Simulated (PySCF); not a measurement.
C2H11NSi4 (SMILES N#C[SiH2][SiH2]C[SiH2][SiH3])

```tsv
atom	x (Å)	y (Å)	z (Å)
N	2.6900	0.5285	1.9393
C	2.5739	0.9567	0.8820
Si	2.3273	1.5744	-0.8640
Si	0.9661	0.0639	-1.9707
C	-0.1202	-0.8911	-0.7374
Si	-1.3512	0.1512	0.2863
Si	-2.6681	-1.2146	1.6045
H	3.7026	1.7080	-1.3624
H	1.7969	2.9290	-0.6697
H	1.7711	-0.8995	-2.7418
H	0.1017	0.7499	-2.9428
H	-0.6756	-1.6594	-1.2781
H	0.5304	-1.4263	-0.0428
H	-2.1274	0.9507	-0.6785
H	-0.5522	1.1290	1.0426
H	-3.7629	-0.4816	2.2459
H	-3.2967	-2.2907	0.8276
H	-1.9143	-1.8716	2.6753
```

Geometry: GFN2-xTB.

Method: PySCF, CAM-B3LYP/def2-SVPD, SCF density, gas phase.

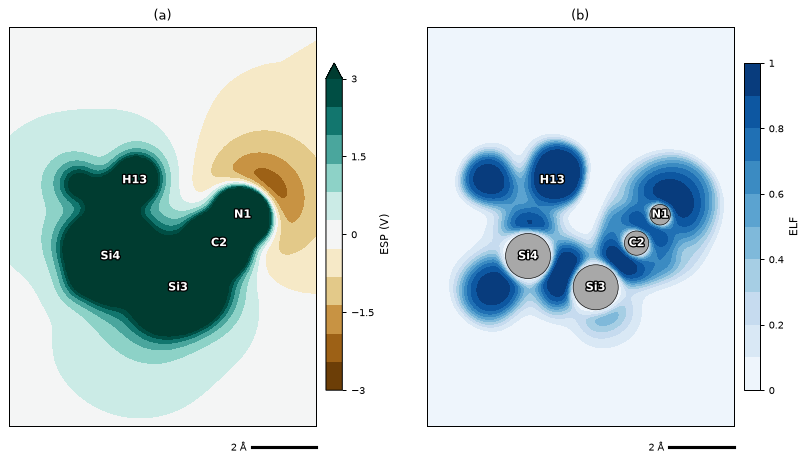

Figure 1. (a) electrostatic potential; (b) electron localisation function on the plane of atoms C2, Si3 and Si4. Grey discs cover the atomic cores in the ELF map.

**Describe what can be read from this map.**

The plane passes through N, C, Si and H nuclei. C–N (1.15 Å): the ELF peaks at about 0.85 between the atoms; a short, multiple covalent bond. C–Si (1.87 Å): the ELF peaks at about 1 between the atoms (a shared electron pair). Si–Si (2.31 Å): the ELF peaks at about 1 between the atoms, as expected for a shared electron pair. The ELF also peaks beside N1, away from the bonds: lone-pair regions. In this plane, outside the dense part of the molecule, the potential is most negative (−2.2 V) near N1.

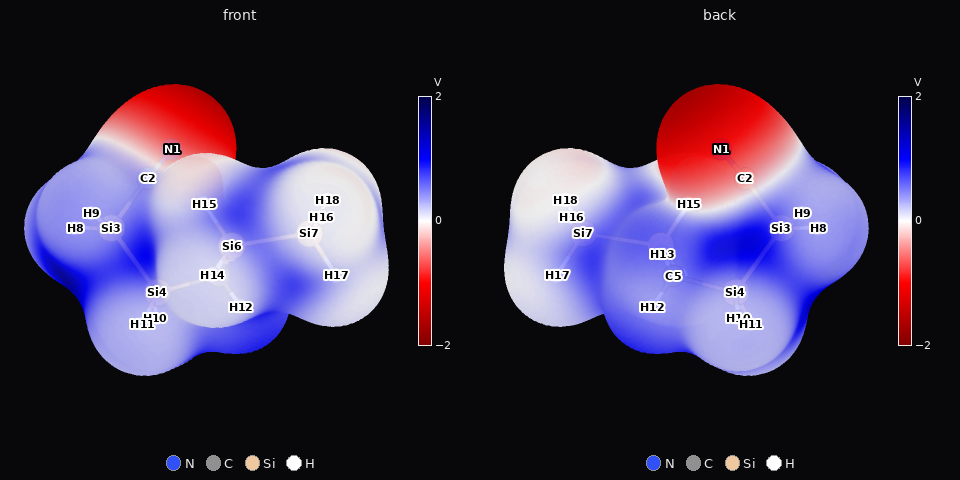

Figure 2. The electrostatic potential painted on the density surface at 0.001 e/bohr³, seen from the front and from behind; red is negative and blue positive.

**Which sites attract a positive test charge, and which a negative one?**

A positive charge is drawn to the negative regions and a negative charge to the positive ones. The most negative region (about −1.6 V) lies over N1, the most positive (about +1.4 V) over Si3. N1 is a likely acceptor of a hydrogen bond.

Cost: the TDDFT CAM-B3LYP/def2-SVPD run behind this (18 atoms in its input) took 2.7 min of wall time on one thread of Arm Neoverse N1, with a peak memory of 1.1 GiB. The host was shared with other jobs.
